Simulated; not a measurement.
# A low-energy model for RhCl3 (honeycomb trihalide sheet): bands, U and J

Wanted: the parameters of a Hubbard-Kanamori model for RhCl3 (honeycomb trihalide sheet).

Main program and level: unnamed code; non-magnetic PBE, then constrained RPA, plane waves, PAW.

### 1. The starting structure

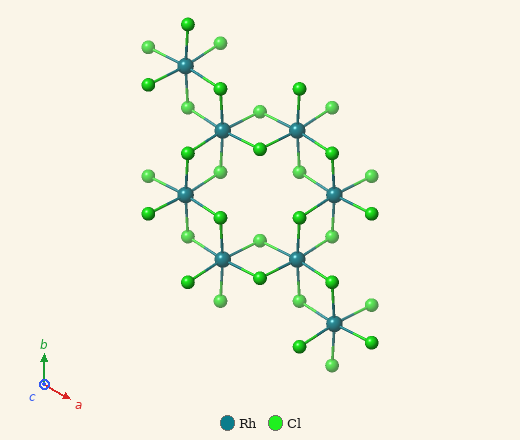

Start, viewed from above; rhodium blue, chlorine green. 2×2×1 cells are drawn. Some periodic images of atoms are drawn too.

The cell holds 8 atoms: 2 Rh and 6 Cl. Its edges and angles: a = 6.075 Å, b = 6.075 Å, c = 29.523 Å, α = 90.0°, β = 90.0°, γ = 120.0°. Vacuum lies along c.

The structure was relaxed with PBE. The structure was generated from a model, not taken from a measurement. The runs that relaxed it are not among those shown. The program's search for lower electronic states was switched off, so nothing shows that the state found is the lowest. The default PAW set here is soft_2. Its files were made with PBE. The Coulomb interaction is cut off across the vacuum.

### 2. PBE bands and orbital weights

This step: DFT, PBE, plane waves, PAW.

input.yaml reads:

```yaml
crystal:
  lattice:
    - [-2.47994698, 4.95989396, 2.47994698]
    - [4.95989396, -2.47994698, 2.47994698]
    - [17.04522747, 17.04522747, -17.04522747]
  atoms:
    - { symbol: Rh, position: [0.3333333333, 0.6666666667, 0.3194369174] }
    - { symbol: Rh, position: [0.6666666667, 0.3333333333, 0.3194369174] }
    - { symbol: Cl, position: [0.3542164416, 0.0, 0.3638115552] }
    - { symbol: Cl, position: [0.0, 0.3542164416, 0.3638115552] }
    - { symbol: Cl, position: [0.6457835584, 0.6457835584, 0.3638115552] }
    - { symbol: Cl, position: [0.6457835584, 0.0, 0.2750622797] }
    - { symbol: Cl, position: [0.0, 0.6457835584, 0.2750622797] }
    - { symbol: Cl, position: [0.3542164416, 0.3542164416, 0.2750622797] }
  periodic: [true, true, false]
kpoints:
  mp_grid: { grid: [6, 6, 1] }
  band_path:
    path:
      - [0.0, 0.0, 0.0]
      - [0.5, 0.0, 0.0]
      - [0.33333333, 0.33333333, 0.0]
      - [0.0, 0.0, 0.0]
    npoints: 10
hamiltonian:
  xc: pbe
scf:
  occupations: { method: gaussian, width: 0.08 }
  n_extra_bands: 24
  max_iter: 150
  lower_state_search: "off"
output:
  eigenvalues: true
  forces: true
  stress: true
  fatbands: true
  write_density: true
  write_potential: true
  elf: true
  volumetric_format: npy
```

On the command line:

```sh
dft run input.yaml --threads 8 --pin off --max-ram 14745MiB --backend cpu --events-out ev --progress --plain --runs-dir out
```

Numbers of over 12 decimals in the logs are rounded to 6 here.

What it wrote:

```text
scf.n_extra_bands = 24 over 38 filled bands (N_el = 76.0): the run solves 62 bands
Engine: dft, aarch64-unknown-linux-gnu
Pseudopotentials: kind: paw
Pseudopotential: Rh, paw, valence charge 17, recommended cutoff 420 eV (normal), Rh.paw
Pseudopotential: Cl, paw, valence charge 7, recommended cutoff 420 eV (normal), Cl.paw
Functional definition: PBE
  parameter kappa = 0.804
  parameter beta = 0.066725
  exchange = pbe_x(kappa = kappa, mu = beta*pi^2/3)
  correlation = pbe_c(beta = beta)
Crystal: 8 atoms, lattice volume = 943.474 Å³
Basis set: ecut = 420 eV, 18441 PW (Γ), exchange–correlation on 90×90×400 points (8 copies of the dense FFT grid, shifted against one another)
Bands: 62, of which v1, the nominal top of the filled ones, is band 38 counted from 1 (37 counted from 0)
Symmetry: 12 space group operations
Space group: P-31m (ITA 162), of the structure as read, at distance tolerance 9.8e-5 Å
k-points: 7 of 36
Non-local potential: Rh, projectors of the file, l = 0: 3, l = 1: 2, l = 2: 2, l = 3: 1
Non-local potential: Cl, projectors of the file, l = 0: 2, l = 1: 2, l = 2: 2
PAW form: soft (Blöchl's): semilocal exchange-correlation on the pseudo side does not see the compensation charge
PAW one-centre angular grid: Rh, 590 points (default); XC on 64 Gauss nodes
PAW one-centre angular grid: Cl, 110 points (default); XC on 64 Gauss nodes
Initial density: superposition of atomic densities (neutral atoms: chi_scale 0, normalization atom), corrected by the library's trained network
Initial wavefunctions: pseudopotential atomic-orbital guess
Functional: x = pbe(κ = 0.804, μ = 0.219515), c = pbe(β = 0.066725)
SCF iter   1: F=—  HF=-19287.903656 eV  |F-HF|=—  |Δ(HF+E_count)|=         —  Δρ=1.36e-3  dr2=2.47e-2  ethr=1.77e-3  ⟨swp⟩=12.0  Hψ=3201  notcnv=0  defer=68
preconditioner: auto → Resta (q_TF=auto, 1.793 Å⁻¹)  ε∞=1.6  [insulator: Δε(μ)=1.645 eV  Ē_g=12.610 eV  σ=0.080 eV  W_gap=1.00  n_scr=94 (ndim 8)  ℏωp=9.4 eV  f_vac=0.787  D(μ)=0.00/eV (n_scr^D=0)  ε∞_Penn≈1.6  vacuum switching on, ρ_ref=1.2e-2 e/Å³]
SCF iter   2: F=—  HF=-19287.905342 eV  |F-HF|=—  |Δ(HF+E_count)|=   1.69e-3  Δρ=1.47e-3  dr2=2.91e-2  ethr=3.25e-5  ⟨swp⟩=3.9  Hψ=950  notcnv=0  defer=121
SCF iter   3: F=—  HF=-19287.901293 eV  |F-HF|=—  |Δ(HF+E_count)|=   4.05e-3  Δρ=3.64e-4  dr2=1.87e-3  ethr=3.25e-5  ⟨swp⟩=2.0  Hψ=490  notcnv=0  defer=121
SCF iter   4: F=—  HF=-19287.901687 eV  |F-HF|=—  |Δ(HF+E_count)|=   3.94e-4  Δρ=7.34e-5  dr2=5.05e-5  ethr=2.46e-6  ⟨swp⟩=2.9  Hψ=636  notcnv=0  defer=121
SCF iter   5: F=—  HF=-19287.901679 eV  |F-HF|=—  |Δ(HF+E_count)|=   8.03e-6  Δρ=2.22e-5  dr2=3.35e-6  ethr=6.65e-8  ⟨swp⟩=2.4  Hψ=615  notcnv=0  defer=121
SCF iter   6: F=—  HF=-19287.901682 eV  |F-HF|=—  |Δ(HF+E_count)|=   2.51e-6  Δρ=6.32e-6  dr2=3.25e-7  ethr=4.40e-9  ⟨swp⟩=2.9  Hψ=637  notcnv=0  defer=121
iter 7 met the thresholds in force, and the SCF goes on: an eigenvalue changes by 15.15 meV, over its tolerance of 10.00 meV (output.eigenvalues, Limitations)
SCF iter   7: F=-19287.901683 eV  HF=-19287.901683 eV  |F-HF|=1.24e-7  |Δ(HF+E_count)|=   5.41e-7  Δρ=1.50e-6  dr2=1.91e-8  ethr=1.32e-10  ⟨swp⟩=37.0  Hψ=5765  notcnv=0
SCF iter   8: F=-19287.901683 eV  HF=-19287.901683 eV  |F-HF|=9.38e-9  |Δ(HF+E_count)|=   1.26e-7  Δρ=3.32e-7  dr2=9.25e-10  ethr=2.51e-11  ⟨swp⟩=16.4  Hψ=3489  notcnv=0
SCF 1 converged in 8 iterations: F = -19287.901683 eV  dr2 = 9.25e-10
  greatest PAW one-centre occupation: 1.000 electrons in one spin orbital (limit 2), on the Rh atom at site 1 (counted from 0), in its partial waves of l = 0
NSCF: frozen V_eff on 31 k-points
SCF converged after 8 iterations
an eigenvalue changed by more than its tolerance at an iteration that met the thresholds in force, so the SCF went on 1 time: the last check found none over its tolerance
Free energy (F): -19287.901683 eV
Harris-Foulkes:  -19287.901683 eV  (|F-HF|=9.38e-9)
Internal energy: -19287.901683 eV  (E = F + TS)
E sigma→0 (E₀):  -19287.901683 eV
Fermi energy:    -5.746283 eV
--- Per-component energies (eV) ---
  E_band       = -1672.930352
  E_kinetic    = 2107.364815
  E_local      = -107423.460025  (includes V_loc(G=0)·N_el)
  E_nonlocal   = 881.837923
  E_hartree    = 52283.852935
  E_xc         = -1081.372520
  E_vxc        = -1282.399866  (∫ρ·V_xc dr)
  E_paw        = -11129.870670  (= ΣΔE_a)
  E_vpaw       = -523.985215  (= ΣTr[D̂ρ^β])
  E_aug_tail   = 0.002275  (compensation charges beyond the density's cutoff)
  E_ewald      = 45073.743585
  E_smearing   = -0.000000  (= −TS)
  E_closure    = -0.000000  (closes the sum)
  Σ components = -19287.901683   (vs F -19287.901683, Δ=0.00e0)
--- Forces (eV/Å), atoms counted from 1 ---
  atom   1  Rh     0.00000000     0.00000000     0.00000000
  atom   2  Rh     0.00000000    -0.00000000    -0.00000000
  atom   3  Cl    -0.00239704    -0.00412033     0.00239704
  atom   4  Cl    -0.00412033    -0.00239704     0.00239704
  atom   5  Cl    -0.00239704    -0.00239704     0.00412033
  atom   6  Cl     0.00239704     0.00412033    -0.00239704
  atom   7  Cl     0.00412033     0.00239704    -0.00239704
  atom   8  Cl     0.00239704     0.00239704    -0.00412033
  max |Σ_I F_I| component: 2.60e-18 eV/Å
--- 2D stress c σ (N/m, compression-positive) ---
       -0.007933       0.003967      -0.003967
        0.003967      -0.007933      -0.003967
       -0.003967      -0.003967      -0.007933
  P = ½ c Tr σ = -0.0119 N/m
--- Band table (eV; the first three rows and the last of 7) ---
  k-point 0: bands = [... 34 lower, -7.2049, -6.9624, -6.7923, -6.7923, -4.8707, -4.8707, -4.5453, -4.5453, ... 20 higher]
  k-point 1: bands = [... 34 lower, -7.1356, -6.8935, -6.7963, -6.7431, -4.8683, -4.8438, -4.6782, -4.5743, ... 20 higher]
  k-point 2: bands = [... 34 lower, -7.1670, -6.8427, -6.7741, -6.6191, -4.8625, -4.8448, -4.7568, -4.6616, ... 20 higher]
  k-point 6: bands = [... 34 lower, -7.0404, -6.8501, -6.7585, -6.7585, -4.9201, -4.7931, -4.7931, -4.5347, ... 20 higher]
  ° read free of the cell's end (the report's vacuum.weakly_bound_levels)
```

The job ended after 20 s (8 threads of Arm Neoverse V2, shared host; peak memory 2.7 GiB).

Numbers from this step:

| Property | Result |
| --- | --- |
| filled bands | 38 |
| gap | 1.644 eV |
| valence top at | M |
| conduction bottom at | M |
| least direct gap | 1.644 eV |

The gap is direct, at (0.500, 0.000, 0.000).

Electronic bands along the path, in eV, zero at the Fermi level:

```tsv
point	band 35	band 36	band 37	band 38	band 39	band 40	band 41	band 42
Γ	-1.46	-1.22	-1.05	-1.05	0.88	0.88	1.20	1.20
M	-1.44	-1.11	-1.00	-0.82	0.82	0.96	0.99	1.06
K	-1.29	-1.10	-1.01	-1.01	0.83	0.95	0.95	1.21
Γ	-1.46	-1.22	-1.05	-1.05	0.88	0.88	1.20	1.20
```

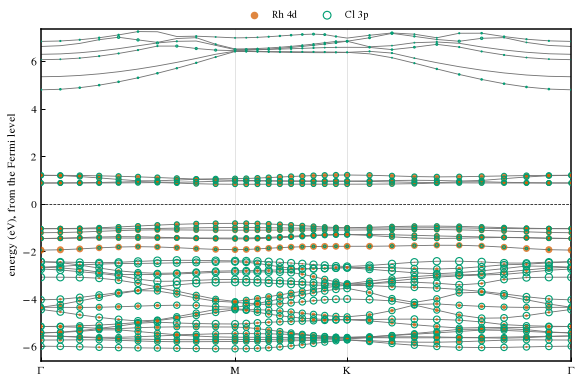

Electronic bands along the path; dots are coloured as in the legend, and their area grows with the weight.

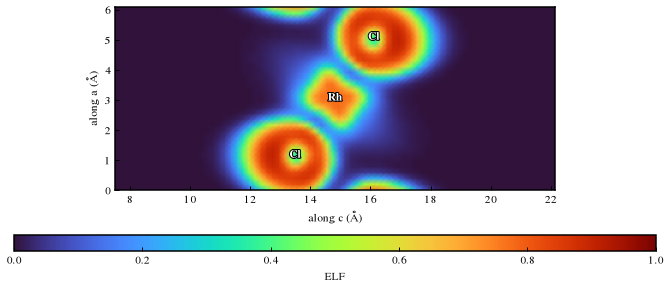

ELF in the ca plane at fractional y = 0.333, with atoms of Rh and Cl within 0.2 Å of it. It is the smooth field of the valence electrons, not physical close to the nuclei. The map starts off the cell's origin, so that atoms lie inside it. The far vacuum is left out of the map.

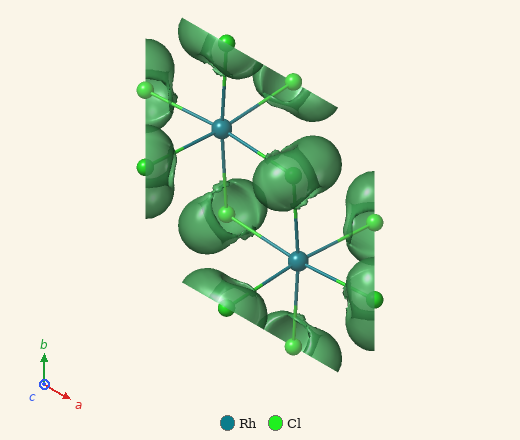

Surface of ELF = 0.85.

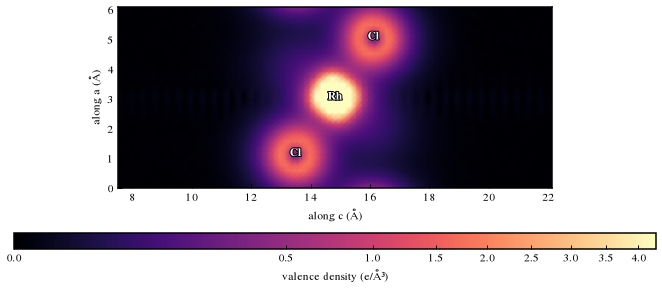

Valence density in the ca plane at fractional y = 0.333, with atoms of Rh and Cl within 0.2 Å of it. It is the smooth field of the valence electrons, not physical close to the nuclei. The map starts off the cell's origin, so that atoms lie inside it. The colour scale is stretched toward low values. The far vacuum is left out of the map.

### 3. Constrained RPA: Rh eg, bands c1 to c4, 6×6×1 mesh, medium accuracy

Constrained RPA screens the interaction with every transition except those inside the target bands, which a later many-body model would treat itself.

This step: constrained RPA on PBE, plane waves, PAW.

input.yaml, the sections that differ from step 2:

```yaml
kpoints:
  mp_grid: { grid: [6, 6, 1] }
output:
  crpa:
    kmesh: [6, 6, 1]
    target_bands: [c1, c4]
    projections: [{ species: Rh, l: d, shell: 4, orbitals: [dz2, dx2-y2] }]
  local_orbitals:
    kmesh: [12, 12, 1]
    orbitals: [{ species: Rh, l: d, shell: 4, orbitals: [dz2, dx2-y2] }]
    window: { bands: [c1, c4] }
    seedname: lo
# crystal, hamiltonian, scf: as in step 2
```

What it wrote:

```text
[...]
Crystal: 8 atoms, lattice volume = 943.474 Å³
Basis set: ecut = 420 eV, 18441 PW (Γ)
Bands: 62, of which v1, the nominal top of the filled ones, is band 38 counted from 1 (37 counted from 0)
Symmetry: 12 space group operations
[...]
k-points: 7 of 36
[...]
SCF iter   1: F=—  HF=-19287.903682 eV  |F-HF|=—  |Δ(HF+E_count)|=         —  Δρ=1.36e-3  dr2=2.47e-2  ethr=1.77e-3  ⟨swp⟩=12.0  Hψ=3201  notcnv=0  defer=68
[...]
SCF iter   7: F=-19287.901703 eV  HF=-19287.901703 eV  |F-HF|=7.15e-8  |Δ(HF+E_count)|=   4.81e-7  Δρ=1.51e-6  dr2=1.94e-8  ethr=1.32e-10  ⟨swp⟩=29.3  Hψ=3608  notcnv=0
SCF 1 converged in 7 iterations: F = -19287.901703 eV  dr2 = 1.94e-8
[...]
NSCF: frozen V_eff on 22 k-points
[...]
cRPA screening: q 1/36
cRPA screening: q 2/36
cRPA screening: q 6/36 (q-point 3)
cRPA screening: q 10/36 (q-point 4)
cRPA screening: q 12/36 (q-point 8)
cRPA screening: q 14/36 (q-point 9)
cRPA screening: q 18/36 (q-point 10)
cRPA screening: q 22/36 (q-point 11)
cRPA screening: q 26/36 (q-point 12)
cRPA screening: q 28/36 (q-point 15)
cRPA screening: q 30/36 (q-point 16)
cRPA screening: q 34/36 (q-point 17)
cRPA screening: q 36/36 (q-point 22)
SCF converged after 7 iterations
Free energy (F): -19287.901703 eV
[...]
Internal energy: -19287.901703 eV  (E = F + TS)
E sigma→0 (E₀):  -19287.901703 eV
Fermi energy:    -5.746272 eV
[...]
--- Band table (eV; the first three rows and the last of 7) ---
  k-point 0: bands = [... 34 lower, -7.2049, -6.9624, -6.7923, -6.7923, -4.8707, -4.8707, -4.5453, -4.5453, ... 20 higher]
  k-point 1: bands = [... 34 lower, -7.1356, -6.8934, -6.7963, -6.7431, -4.8683, -4.8438, -4.6782, -4.5743, ... 20 higher]
  k-point 2: bands = [... 34 lower, -7.1670, -6.8427, -6.7741, -6.6191, -4.8624, -4.8448, -4.7567, -4.6616, ... 20 higher]
  k-point 6: bands = [... 34 lower, -7.0404, -6.8501, -6.7585, -6.7585, -4.9201, -4.7931, -4.7931, -4.5347, ... 20 higher]
  ° read free of the cell's end (the report's vacuum.weakly_bound_levels)
--- cRPA (band scheme, projected local orbitals): target bands 39..42 (1-based), 4 Wannier function(s), 6×6×1 mesh, 84 bands' worth read of 89 solved, ecut_chi 136.0 eV, v(q+G=0) probe_charge, pair densities all_electron ---
  χ-basis size per q: N_G = 3363..3424
  window electrons = 0.0000, filled by tetrahedron_uncorrected; constrained ε̄⁻¹(q = 0, 0) head = 0.704288; min gauge Gram eig = 0.4467
  Kanamori averages over each shell's own Wannier functions (sites counted from 0, functions from 1):
  Each shell's averages of U are screened by what lies outside the whole window alone: parameters of one model of all the shells.
    Site 0, 4D, 2 of 5 d orbitals (Wannier functions 1, 2; wannier90's mr 1, 4):
      screened: U = 3.0240 eV, U' = 2.4728 eV, J = 0.2756 eV
      screened, to within: U = 7.8e-3 eV, U' = 7.8e-3 eV, J = 3.4e-4 eV
      bare: V = 9.7536 eV, V' = 8.7941 eV, J = 0.4798 eV
    Site 1, 4D, 2 of 5 d orbitals (Wannier functions 3, 4; wannier90's mr 1, 4):
      screened: U = 3.0240 eV, U' = 2.4728 eV, J = 0.2756 eV
      screened, to within: U = 7.8e-3 eV, U' = 7.8e-3 eV, J = 3.4e-4 eV
      bare: V = 9.7536 eV, V' = 8.7941 eV, J = 0.4798 eV
  Hermiticity witness max|P − P†| over intra, direct and exchange elements: 7.99e-15 eV (screened), 4.45e-16 eV (bare)
  Reality witness max|Im| over intra, direct and exchange elements: 9.06e-17 eV (screened), 2.25e-16 eV (bare)
```

Elapsed: 10 min, on 8 threads; peak memory 8.1 GiB.

Numbers from this step:

```
U                                                 : 3.024 eV
U prime (inter-orbital)                           : 2.473 eV
J                                                 : 0.2756 eV
bare V                                            : 9.754 eV
bare J                                            : 0.4798 eV
stated bound on U                                 : 0.007718 eV
U over bare V                                     : 0.3100
electrons in the window                           : 0
head of the constrained inverse dielectric matrix : 0.7043
least eigenvalue of the projection's overlap      : 0.4467
target functions                                  : 4
bands in the sums                                 : 84
r.m.s. miss of the model bands                    : 3.17e-6 eV
width of the target bands                         : 0.3888 eV
weight of the projected orbitals in the window    : 0.5036
```

On the Rh eg shell, screening brings the on-site interaction from 9.8 eV down to U = 3.02 eV.

Kanamori averages over each shell's functions. Crpa shells, by row:

```tsv
site	element	shell	orbitals	U (eV)	U' (eV)	J (eV)	bare V (eV)	bare V' (eV)	bare J (eV)	bound on U (eV)
1	Rh	4D	2	3.024	2.473	0.2756	9.754	8.794	0.4798	0.007718
2	Rh	4D	2	3.024	2.473	0.2756	9.754	8.794	0.4798	0.007718
```

Density-density elements U_iijj, eV. U matrix, by row:

```tsv
orbital	Rh1 dz2	Rh1 dx2-y2	Rh2 dz2	Rh2 dx2-y2
Rh1 dz2	3.024	2.473	1.59	1.69
Rh1 dx2-y2	2.473	3.024	1.69	1.84
Rh2 dz2	1.59	1.69	3.024	2.473
Rh2 dx2-y2	1.69	1.84	2.473	3.024
```

Exchange elements U_ijji, eV. J matrix, by row:

```tsv
orbital	Rh1 dz2	Rh1 dx2-y2	Rh2 dz2	Rh2 dx2-y2
Rh1 dz2	-	0.276	0.011	0.011
Rh1 dx2-y2	0.276	-	0.011	0.027
Rh2 dz2	0.011	0.011	-	0.276
Rh2 dx2-y2	0.011	0.027	0.276	-
```

Projected local orbitals of the target window. Electronic bands along the path, in eV, zero at the Fermi level; # counts the bands kept:

```tsv
point	#1	#2	#3	#4
Γ	0.88	0.88	1.20	1.20
M	0.82	0.96	0.99	1.06
K	0.83	0.95	0.95	1.21
Γ	0.88	0.88	1.20	1.20
```

The same for Kohn-Sham, solved directly:

```tsv
point	#1	#2	#3	#4
Γ	0.88	0.88	1.20	1.20
M	0.82	0.96	0.99	1.06
K	0.83	0.95	0.95	1.21
Γ	0.88	0.88	1.20	1.20
```

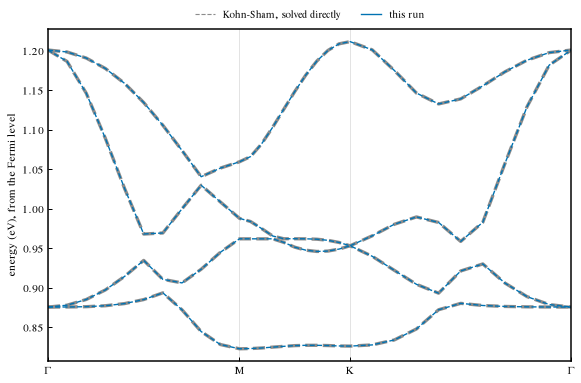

Electronic bands along the path; dashed: Kohn-Sham, solved directly.

Onsite levels, by row:

```tsv
orbital	level less Fermi level (eV)
Rh1 dz2	0.9778
Rh1 dx2-y2	0.9778
Rh2 dz2	0.9778
Rh2 dx2-y2	0.9778
```

Largest distinct elements between sites. Hoppings, by row:

```tsv
from	to	cell	distance (Å)	t (eV)
Rh1 dx2-y2	Rh2 dx2-y2	-1 1 0	7.014	0.0595
Rh2 dx2-y2	Rh1 dx2-y2	0 0 0	3.507	0.0589
Rh2 dz2	Rh1 dz2	1 0 0	3.507	0.0426
Rh1 dz2	Rh2 dz2	1 1 0	7.014	0.0426
Rh2 dz2	Rh1 dx2-y2	-1 -1 0	7.014	0.0294
Rh2 dx2-y2	Rh1 dz2	0 -1 0	3.507	-0.0282
Rh2 dz2	Rh2 dz2	-1 -1 0	6.075	0.015
Rh1 dx2-y2	Rh1 dx2-y2	0 -1 0	6.075	0.0104
Rh1 dx2-y2	Rh2 dx2-y2	-1 0 0	3.507	0.01
Rh1 dx2-y2	Rh1 dx2-y2	-1 1 0	10.52	0.0092
Rh2 dx2-y2	Rh1 dx2-y2	1 1 0	7.014	0.0087
Rh1 dz2	Rh2 dz2	-1 1 0	7.014	-0.0083
```

(Part 1 of 2 ends here.)

[Paths, hosts, dates, memory and timing lines, banners, echoed tables and standing remarks are left out of the program output.]

[Logs are printed without paths, hosts, clocks, repeated set-up lines and the standing remarks that a program may print on its own settings, such as how far it seeks lower states.]

[Runs of the session that timed out or met a known fault of the program may be left out.]

[Hosts, paths, dates, database ids (printed as entryN), source tags and the programs' standing remarks are cut or masked in the printed files.]
